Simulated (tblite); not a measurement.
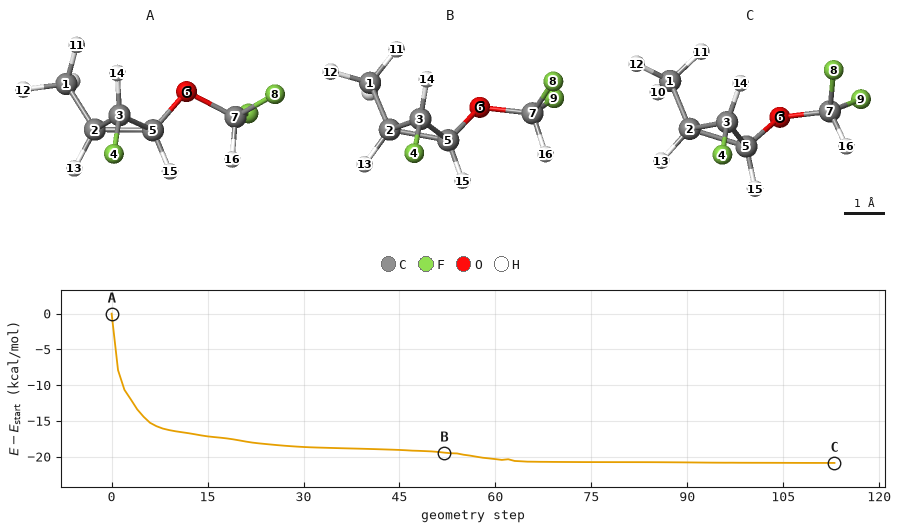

Frames of a relaxation of C5H7F3O, marked on the history of the run. The picture is a ball-and-stick view, seen from a free direction.

Method: GFN2-xTB geometry optimisation, gas phase (tblite). 

Describe the path.

Answer. The largest move after the best rigid fit is that of F8, 1.23 Å. By element the largest moves are F 1.23 Å, O 0.89 Å, H 0.81 Å, C 0.48 Å. Among the contacts that change: O6–C7 1.414 → 1.351 Å, C5–H15 1.129 → 1.087 Å, C2–C3 1.537 → 1.497 Å, C1–H10 1.121 → 1.087 Å. Among the angles between lasting bonds that change: F4–C3–H14 120.4° → 110.9°, C5–O6–C7 105.6° → 115.1°, C1–C2–C3 112.8° → 119.7°. Groups turn about C5–O6 by about 65°, O6–C7 by about 40°. After 113 geometry steps the energy has fallen by 20.9 kcal/mol. From step 0 to 52: F8 moves most (0.65 Å), energy −19.4 kcal/mol. From step 52 to 113: F8 moves most (0.58 Å), energy −1.44 kcal/mol.

The GFN2-xTB geometry optimisation behind this (16 atoms in its input) needed 1.1 s of wall time on one thread of Arm Neoverse N1, with a peak memory of 0.18 GiB. The host was shared, so the time is rough.
